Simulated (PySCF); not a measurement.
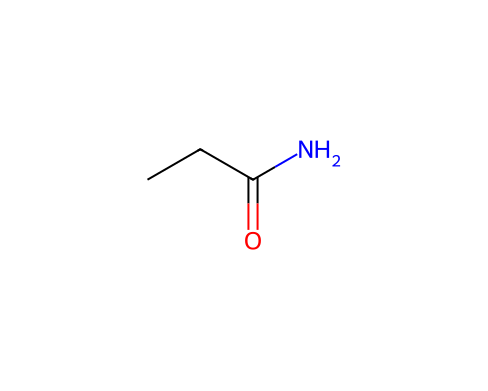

Computed geometry: PBE0-D3(BJ)/def2-SVP optimisation. No frequency run is at hand to confirm it as a minimum. Method: PBE0/aug-cc-pVDZ, gas phase (PySCF 2.14.0). Excitations: vertical, linear response.

Give the HOMO energy (Kohn–Sham orbital) at this level.

Answer. −7.35 eV.

What is the brightest of the 10 lowest singlets?

Answer. 7.26 eV.

Give the mean static polarisability at this level.

Answer. 51.2 bohr³.

What is the lowest vertical singlet excitation?

Answer. 5.69 eV.

The TDDFT PBE0/aug-cc-pVDZ run behind this (12 atoms in its input) needed 21 s on one thread of Arm Neoverse V1, with a peak memory of 0.73 GiB. The host was shared, so the time is rough.
